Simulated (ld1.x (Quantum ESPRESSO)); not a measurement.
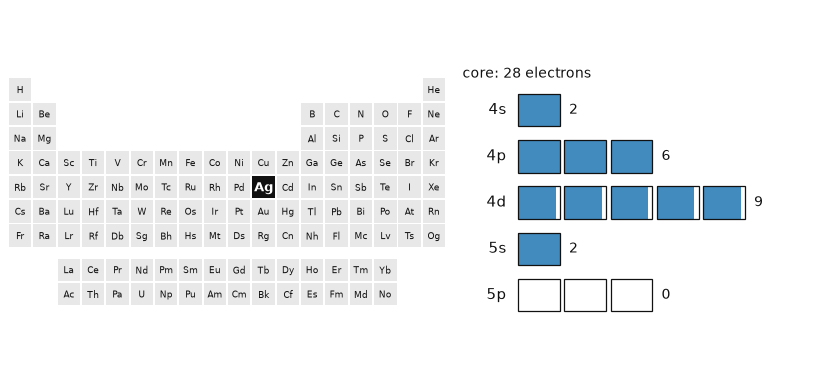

Figure 1. Left, the place of silver in the periodic table; right, the valence shells of the reference configuration: a box for each of the 2l + 1 orbitals, shaded by the share of the shell that is filled, with the electron count at the right.

Ag: pseudopotential generation (part 1 of 2)

System: silver (Ag, Z = 47), core [Ar] 3d10, reference valence 4s2 4p6 4d9 5s2 5p0, valence charge 19.
Method: TM potential, PBE, scalar-relativistic, made with ld1.x (Quantum ESPRESSO) 7.5.

## Input
```
 &input
   title='Ag', zed=47., rel=1, dft='PBE', iswitch=3,
   config='[Kr] 4d9 5s2 5p0',
   nld=3, rlderiv=1.85, eminld=-9.0, emaxld=5.0, deld=0.04
 /
 &inputp
   pseudotype=2, tm=.true., lloc=2,
   nlcc=.true., new_core_ps=.true.,
   file_pseudopw='Ag.UPF', file_wfcaegen='ae.wfc', file_wfcncgen='nc.wfc', file_beta='beta', file_chi='chi'
 /
3
4S  1  0   2.00   0.00  1.25  1.25  0.0
4P  2  1   6.00   0.00  1.70  1.70  0.0
4D  3  2   9.00   0.00  1.00  1.00  0.0
 &test
   configts(1)='4s2 4p6 4d9 5s2 5p0'
 /
```

## Input of the test run
```
 &input
   title='Ag', zed=47., rel=1, dft='PBE', iswitch=2,
   config='[Kr] 4d9 5s2 5p0'
 /
 &test
   file_pseudo='Ag.UPF', nconf=8,
   configts(1)='4s2 4p6 4d9 5s2 5p0',
   configts(2)='4s2 4p6 4d10 5s1 5p0',
   configts(3)='4s2 4p6 4d10 5s0 5p0',
   configts(4)='4s2 4p6 4d9 5s0 5p0',
   configts(5)='4s2 4p5 4d10 5s1 5p0',
   configts(6)='4s2 4p6 4d8 5s0 5p0',
   configts(7)='4s2 4p6 4d10 5s0.5 5p0',
   configts(8)='4s2 4p6 4d9 5s1 5p1'
 /
```

Hardware: 1 CPU thread, shared host.

Command:
```bash
ld1.x < Ag.in > Ag.out
```

## Output
```
     Program LD1 v.7.5
     --------------------------- All-electron run ----------------------------

     Ag
     scalar relativistic calculation

     atomic number is 47.00
     dft =PBE   lsd =0 sic =0 latt =0  beta=0.20 tr2=1.0E-14
     Exchange-correlation= PBE
                           (   1   4   3   4   0   0   0)
     mesh =1237 r(mesh) =  99.46963 a.u. xmin = -7.00 dx = 0.01250
     1 Ry =  13.60569312 eV, c = 137.03599908

     n l     nl                  e(Ry)          e(Ha)          e(eV)
     1 0     1S 1( 2.00)     -1862.0698      -931.0349    -25334.7508
     2 0     2S 1( 2.00)      -274.4487      -137.2244     -3734.0653
     2 1     2P 1( 6.00)      -246.2011      -123.1005     -3349.7364
     3 0     3S 1( 2.00)       -50.5804       -25.2902      -688.1813
     3 1     3P 1( 6.00)       -41.3031       -20.6516      -561.9577
     4 0     4S 1( 2.00)        -7.2909        -3.6454       -99.1973
     4 1     4P 1( 6.00)        -4.5974        -2.2987       -62.5511
     3 2     3D 1(10.00)       -26.6773       -13.3386      -362.9627
     4 2     4D 1( 9.00)        -0.7872        -0.3936       -10.7101
     5 0     5S 1( 2.00)        -0.4081        -0.2040        -5.5518
     5 1     5P 1( 0.00)        -0.0903        -0.0452        -1.2291

     final scf error:  3.4E-15 reached in  31 iterations

     Etot =  -10631.775891 Ry,   -5315.887945 Ha, -144652.680124 eV

     Ekin =   11045.486217 Ry,    5522.743108 Ha,  150281.495860 eV
     Encl =  -25685.884530 Ry,  -12842.942265 Ha, -349474.262505 eV
     Eh   =    4306.333182 Ry,    2153.166591 Ha,   58590.647766 eV
     Exc  =    -297.710760 Ry,    -148.855380 Ha,   -4050.561245 eV

     normalization and overlap integrals

     s(1S/1S) =  1.000000  <r> =   0.0311  <r2> =    0.0013  r(max) =   0.0202
     s(2S/2S) =  1.000000  <r> =   0.1349  <r2> =    0.0215  r(max) =   0.1136
     s(2P/2P) =  1.000000  <r> =   0.1177  <r2> =    0.0169  r(max) =   0.0907
     s(3S/3S) =  1.000000  <r> =   0.3685  <r2> =    0.1553  r(max) =   0.3328
     s(3P/3P) =  1.000000  <r> =   0.3676  <r2> =    0.1569  r(max) =   0.3246
     s(4S/4S) =  1.000000  <r> =   0.9094  <r2> =    0.9369  r(max) =   0.8186
     s(4P/4P) =  1.000000  <r> =   0.9954  <r2> =    1.1355  r(max) =   0.8714
     s(3D/3D) =  1.000000  <r> =   0.3458  <r2> =    0.1424  r(max) =   0.2725
     s(4D/4D) =  1.000000  <r> =   1.3537  <r2> =    2.2426  r(max) =   1.0252
     s(5S/5S) =  1.000000  <r> =   2.9644  <r2> =   10.1836  r(max) =   2.3985
     s(5P/5P) =  1.000000  <r> =   4.5838  <r2> =   25.3107  r(max) =   3.4037

     ------------------------ End of All-electron run ------------------------

     --------------------- Generating NC pseudopotential ---------------------

      Generating local pot.: lloc=2, matching radius rcloc =   1.0000

      Computing core charge for nlcc:

       r > 0.59 : true rho core
      Core charge pseudized with two Bessel functions
      Integrated core pseudo-charge :  19.13

      Wfc   4S  rcut= 1.252  Using Troullier-Martins method

      Wfc   4P  rcut= 1.690  Using Troullier-Martins method

     ------------------- End of pseudopotential generation -------------------

     --------------------------- All-electron run ----------------------------

     Ag
     scalar relativistic calculation

     atomic number is 47.00
     dft =PBE   lsd =0 sic =0 latt =0  beta=0.20 tr2=1.0E-14
     Exchange-correlation= PBE
                           (   1   4   3   4   0   0   0)
     mesh =1237 r(mesh) =  99.46963 a.u. xmin = -7.00 dx = 0.01250
     1 Ry =  13.60569312 eV, c = 137.03599908

     n l     nl                  e(Ry)          e(Ha)          e(eV)
     1 0     1S 1( 2.00)     -1862.0698      -931.0349    -25334.7508
     2 0     2S 1( 2.00)      -274.4487      -137.2244     -3734.0653
     2 1     2P 1( 6.00)      -246.2011      -123.1005     -3349.7364
     3 0     3S 1( 2.00)       -50.5804       -25.2902      -688.1813
     3 1     3P 1( 6.00)       -41.3031       -20.6516      -561.9577
     4 0     4S 1( 2.00)        -7.2909        -3.6454       -99.1973
     4 1     4P 1( 6.00)        -4.5974        -2.2987       -62.5511
     3 2     3D 1(10.00)       -26.6773       -13.3386      -362.9627
     4 2     4D 1( 9.00)        -0.7872        -0.3936       -10.7101
     5 0     5S 1( 2.00)        -0.4081        -0.2040        -5.5518
     5 1     5P 1( 0.00)        -0.0903        -0.0452        -1.2291

     final scf error:  3.4E-15 reached in  31 iterations

     Etot =  -10631.775891 Ry,   -5315.887945 Ha, -144652.680124 eV

     Ekin =   11045.486217 Ry,    5522.743108 Ha,  150281.495860 eV
     Encl =  -25685.884530 Ry,  -12842.942265 Ha, -349474.262505 eV
     Eh   =    4306.333182 Ry,    2153.166591 Ha,   58590.647766 eV
     Exc  =    -297.710760 Ry,    -148.855380 Ha,   -4050.561245 eV

     normalization and overlap integrals

     s(1S/1S) =  1.000000  <r> =   0.0311  <r2> =    0.0013  r(max) =   0.0202
     s(2S/2S) =  1.000000  <r> =   0.1349  <r2> =    0.0215  r(max) =   0.1136
     s(2P/2P) =  1.000000  <r> =   0.1177  <r2> =    0.0169  r(max) =   0.0907
     s(3S/3S) =  1.000000  <r> =   0.3685  <r2> =    0.1553  r(max) =   0.3328
     s(3P/3P) =  1.000000  <r> =   0.3676  <r2> =    0.1569  r(max) =   0.3246
     s(4S/4S) =  1.000000  <r> =   0.9094  <r2> =    0.9369  r(max) =   0.8186
     s(4P/4P) =  1.000000  <r> =   0.9954  <r2> =    1.1355  r(max) =   0.8714
     s(3D/3D) =  1.000000  <r> =   0.3458  <r2> =    0.1424  r(max) =   0.2725
     s(4D/4D) =  1.000000  <r> =   1.3537  <r2> =    2.2426  r(max) =   1.0252
     s(5S/5S) =  1.000000  <r> =   2.9644  <r2> =   10.1836  r(max) =   2.3985
     s(5P/5P) =  1.000000  <r> =   4.5838  <r2> =   25.3107  r(max) =   3.4037

     ------------------------ End of All-electron run ------------------------

     Computing logarithmic derivative in   1.85637
     Computing logarithmic derivative in   1.85637
     Computing the partial wave expansion
     R is outside the sphere for l=    0 j= 0.00
     R is outside the sphere for l=    1 j= 0.00
       no projector for channel:   2

     ---------------------- Testing the pseudopotential ----------------------

     Ag
     scalar relativistic calculation

     atomic number is 47.00   valence charge is 19.00
     dft =PBE   lsd =0 sic =0 latt =0  beta=0.20 tr2=1.0E-14
     mesh =1237 r(mesh) =  99.46963 xmin = -7.00 dx = 0.01250

     n l     nl             e AE (Ry)        e PS (Ry)    De AE-PS (Ry)
     1 0     4S   1( 2.00)       -7.29087       -7.29088        0.00002
     2 1     4P   1( 6.00)       -4.59742       -4.59742       -0.00000
     3 2     4D   1( 9.00)       -0.78718       -0.78709       -0.00008
     2 0     5S   1( 2.00)       -0.40805       -0.42902        0.02097  !
     3 1     5P   1( 0.00)       -0.09034       -0.09391        0.00357

     eps = 1.4E-15  iter = 19

     Etot =  -10631.775891 Ry,   -5315.887945 Ha, -144652.680124 eV
     Etotps =  -378.830958 Ry,    -189.415479 Ha,   -5154.257754 eV

     Ekin =     105.868823 Ry,      52.934412 Ha,    1440.418720 eV
     Encl =    -642.656707 Ry,    -321.328353 Ha,   -8743.789937 eV
     Ehrt =     253.132271 Ry,     126.566135 Ha,    3444.039996 eV
     Ecxc =    -115.172313 Ry,     -57.586157 Ha,   -1566.999148 eV
     (Ecc =     -82.680568 Ry,     -41.340284 Ha,   -1124.926434 eV)
     Epseu=      19.996968 Ry,       9.998484 Ha,     272.072615 eV

     ---------------------- End of pseudopotential test ----------------------
```

## Output of the test run (extracts)
```
     ---------------------- Testing the pseudopotential ----------------------

     Ag
     scalar relativistic calculation

     atomic number is 47.00   valence charge is 19.00
     dft =PBE   lsd =0 sic =0 latt =0  beta=0.20 tr2=1.0E-14
     mesh =1237 r(mesh) =  99.46963 xmin = -7.00 dx = 0.01250

     n l     nl             e AE (Ry)        e PS (Ry)    De AE-PS (Ry)
     1 0     4S   1( 2.00)       -7.29087       -7.29088        0.00002
     2 1     4P   1( 6.00)       -4.59742       -4.59742       -0.00000
     3 2     4D   1( 9.00)       -0.78718       -0.78709       -0.00008
     2 0     5S   1( 2.00)       -0.40805       -0.42902        0.02097  !
     3 1     5P   1( 0.00)       -0.09034       -0.09391        0.00357

     eps = 2.1E-15  iter = 19

     Etot =  -10631.775891 Ry,   -5315.887945 Ha, -144652.680124 eV
     Etotps =  -378.830957 Ry,    -189.415479 Ha,   -5154.257750 eV

     Ekin =     105.868824 Ry,      52.934412 Ha,    1440.418725 eV
     Encl =    -642.656707 Ry,    -321.328353 Ha,   -8743.789936 eV
     Ehrt =     253.132271 Ry,     126.566135 Ha,    3444.039995 eV
     Ecxc =    -115.172313 Ry,     -57.586157 Ha,   -1566.999148 eV
     (Ecc =     -82.680568 Ry,     -41.340284 Ha,   -1124.926434 eV)
     Epseu=      19.996968 Ry,       9.998484 Ha,     272.072615 eV

     ---------------------- End of pseudopotential test ----------------------

     ---------------------- Testing the pseudopotential ----------------------

     Ag
     scalar relativistic calculation

     atomic number is 47.00   valence charge is 19.00
     dft =PBE   lsd =0 sic =0 latt =0  beta=0.20 tr2=1.0E-14
     mesh =1237 r(mesh) =  99.46963 xmin = -7.00 dx = 0.01250

     n l     nl             e AE (Ry)        e PS (Ry)    De AE-PS (Ry)
     1 0     4S   1( 2.00)       -6.98613       -7.00549        0.01936  !
     2 1     4P   1( 6.00)       -4.30458       -4.32153        0.01695  !
     3 2     4D   1(10.00)       -0.54707       -0.56043        0.01336  !
     2 0     5S   1( 1.00)       -0.32373       -0.35065        0.02691  !
     3 1     5P   1( 0.00)       -0.05415       -0.06246        0.00831  !

     eps = 2.5E-15  iter = 13

     Etot =  -10632.075544 Ry,   -5316.037772 Ha, -144656.757108 eV
     Etotps =  -379.113447 Ry,    -189.556724 Ha,   -5158.101224 eV
     dEtot_ae =      -0.299653 Ry
     dEtot_ps =      -0.282490 Ry,   Delta E=      -0.017163 Ry

     Ekin =     107.860716 Ry,      53.930358 Ha,    1467.519799 eV
     Encl =    -648.417130 Ry,    -324.208565 Ha,   -8822.164481 eV
     Ehrt =     257.798247 Ry,     128.899123 Ha,    3507.523836 eV
     Ecxc =    -115.532163 Ry,     -57.766082 Ha,   -1571.895156 eV
     (Ecc =     -82.680568 Ry,     -41.340284 Ha,   -1124.926434 eV)
     Epseu=      19.176882 Ry,       9.588441 Ha,     260.914777 eV

     ---------------------- End of pseudopotential test ----------------------

     ---------------------- Testing the pseudopotential ----------------------

     Ag
     scalar relativistic calculation

     atomic number is 47.00   valence charge is 19.00
     dft =PBE   lsd =0 sic =0 latt =0  beta=0.20 tr2=1.0E-14
     mesh =1237 r(mesh) =  99.46963 xmin = -7.00 dx = 0.01250

     n l     nl             e AE (Ry)        e PS (Ry)    De AE-PS (Ry)
     1 0     4S   1( 2.00)       -7.59065       -7.63781        0.04716  !
     2 1     4P   1( 6.00)       -4.91145       -4.95469        0.04324  !
     3 2     4D   1(10.00)       -1.14941       -1.18721        0.03779  !
     2 0     5S   1( 0.00)       -0.82952       -0.88863        0.05911  !
     3 1     5P   1( 0.00)       -0.46274       -0.50679        0.04405  !

     eps = 7.6E-15  iter = 15

     Etot =  -10631.505396 Ry,   -5315.752698 Ha, -144648.999851 eV
     Etotps =  -378.500442 Ry,    -189.250221 Ha,   -5149.760857 eV
     dEtot_ae =       0.270495 Ry
     dEtot_ps =       0.330515 Ry,   Delta E=      -0.060020 Ry

     Ekin =     108.218752 Ry,      54.109376 Ha,    1472.391125 eV
     Encl =    -636.519802 Ry,    -318.259901 Ha,   -8660.293087 eV
     Ehrt =     246.144180 Ry,     123.072090 Ha,    3348.962182 eV
     Ecxc =    -115.038118 Ry,     -57.519059 Ha,   -1565.173325 eV
     (Ecc =     -82.680568 Ry,     -41.340284 Ha,   -1124.926434 eV)
     Epseu=      18.694545 Ry,       9.347273 Ha,     254.352247 eV

     ---------------------- End of pseudopotential test ----------------------

     ---------------------- Testing the pseudopotential ----------------------

     Ag
     scalar relativistic calculation

     atomic number is 47.00   valence charge is 19.00
     dft =PBE   lsd =0 sic =0 latt =0  beta=0.20 tr2=1.0E-14
     mesh =1237 r(mesh) =  99.46963 xmin = -7.00 dx = 0.01250

     n l     nl             e AE (Ry)        e PS (Ry)    De AE-PS (Ry)
     1 0     4S   1( 2.00)       -8.64340       -8.69611        0.05271  !
     2 1     4P   1( 6.00)       -5.95168       -6.00119        0.04952  !
     3 2     4D   1( 9.00)       -2.12347       -2.16861        0.04514  !
     2 0     5S   1( 0.00)       -1.52825       -1.61109        0.08284  !
     3 1     5P   1( 0.00)       -1.05448       -1.11892        0.06443  !

     eps = 8.2E-15  iter = 12

     Etot =  -10629.880051 Ry,   -5314.940025 Ha, -144626.885902 eV
     Etotps =  -376.833158 Ry,    -188.416579 Ha,   -5127.076301 eV
     dEtot_ae =       1.895840 Ry
     dEtot_ps =       1.997800 Ry,   Delta E=      -0.101959 Ry

     Ekin =     106.185680 Ry,      53.092840 Ha,    1444.729776 eV
     Encl =    -616.068779 Ry,    -308.034390 Ha,   -8382.042751 eV
     Ehrt =     228.153932 Ry,     114.076966 Ha,    3104.192382 eV
     Ecxc =    -114.001678 Ry,     -57.000839 Ha,   -1551.071849 eV
     (Ecc =     -82.680568 Ry,     -41.340284 Ha,   -1124.926434 eV)
     Epseu=      18.897688 Ry,       9.448844 Ha,     257.116142 eV

     ---------------------- End of pseudopotential test ----------------------
```

(Continued in part 2.) Outcome of the run: generated; the pseudo-atom misses its reference levels by up to 0.29 eV (5s, which has no pseudo-wave of its own).

Run time: the run behind this took 1.7 s on one thread (processor not recorded).
